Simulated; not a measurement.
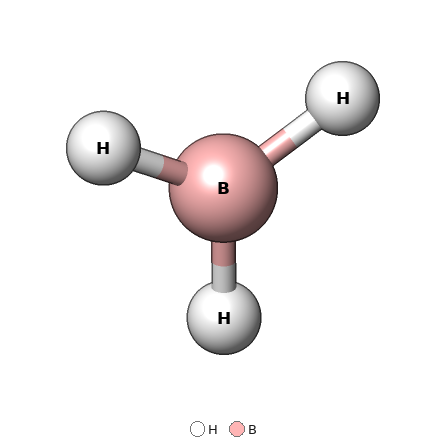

A ball-and-stick model of a molecule.

Give the formula.

Answer. BH3, 4 atoms: 1 boron and 3 hydrogen.

Count the bonded pairs by element.

Answer. 3 B–H. Sticks follow a distance rule.

How many sets of symmetry-equivalent atoms are there?

Answer. 2: 3 H, 1 B.

Give the symmetry (Schoenflies symbol).

Answer. D3h.

More results for the same structure follow; atom numbers are the same in all pictures, views and colours differ. The geometry was computed by an optimisation with PBE0-D4/def2-TZVP.

## Shape

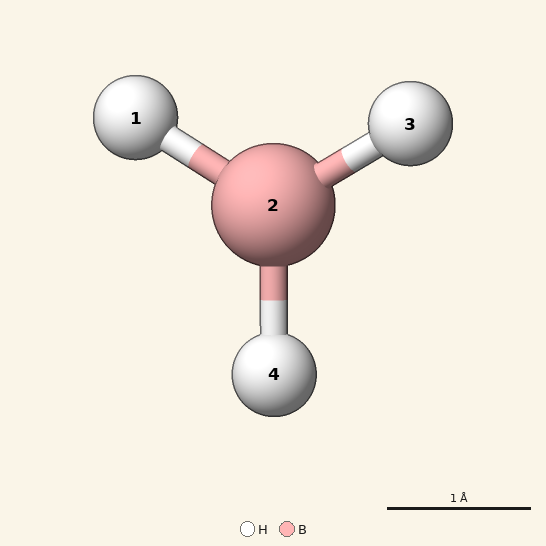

Which atoms are bonded, and how long are the bonds?

| bond | length (Å) |
| --- | --- |
| H1–B2 | 1.194 |
| B2–H3 | 1.194 |
| B2–H4 | 1.194 |

## Vibrations

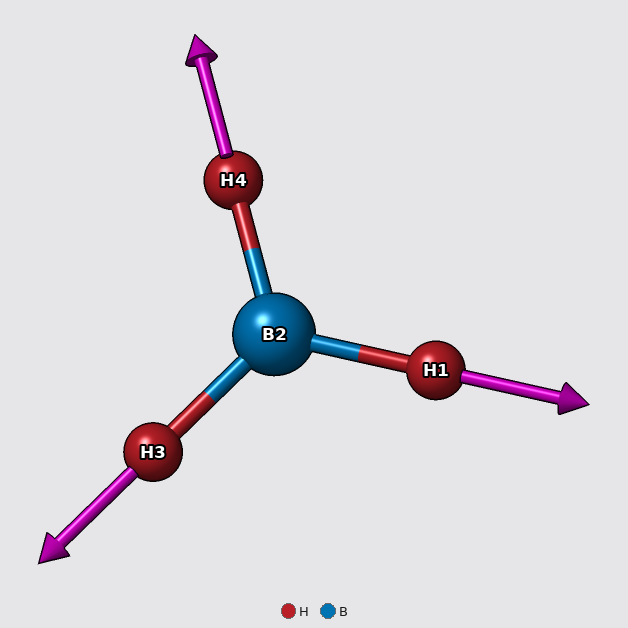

The arrows show one normal mode. Harmonic vibrations computed with RKS PBE0-D4/def2-TZVP at a stationary point of the same level.

Describe the motion.

Answer. Mostly in-phase stretching of 3 B–H bonds.

Estimate its harmonic wavenumber.

Answer. 2557 cm⁻¹; it is mode 4 of 6 counted from the lowest.

## Electronic properties

Method: RKS PBE0-D4/def2-TZVPP.

Estimate the HOMO energy (Kohn–Sham orbital).

Answer. −9.92 eV.

Estimate the HOMO–LUMO gap.

Answer. 7.96 eV.

## Charges

The questions are on Mulliken charges. Method: RKS PBE0-D4/def2-TZVP.

Give the Mulliken charges atom by atom.

```json
{"atom": "H1", "value (e)": "0.03"}
{"atom": "B2", "value (e)": "−0.08"}
{"atom": "H3", "value (e)": "0.03"}
{"atom": "H4", "value (e)": "0.03"}
```

Mulliken values depend strongly on the basis set and can even reverse the polarity of a bond.

Wall times with 4 atoms in the input: PBE0-D4/def2-TZVPP, 0.25 s; PBE0-D4/def2-TZVP relaxation, 1.2 s; PBE0-D4/def2-TZVP vibrational analysis, 2.3 s. They ran on 2 threads of Arm Neoverse V1. Launch command: `dft run in.yaml --threads 2 --pin off --events-out ev --progress --plain --max-ram 4352MiB`. This isn't a like-for-like benchmark. The hosts were shared, and the program was a development build.
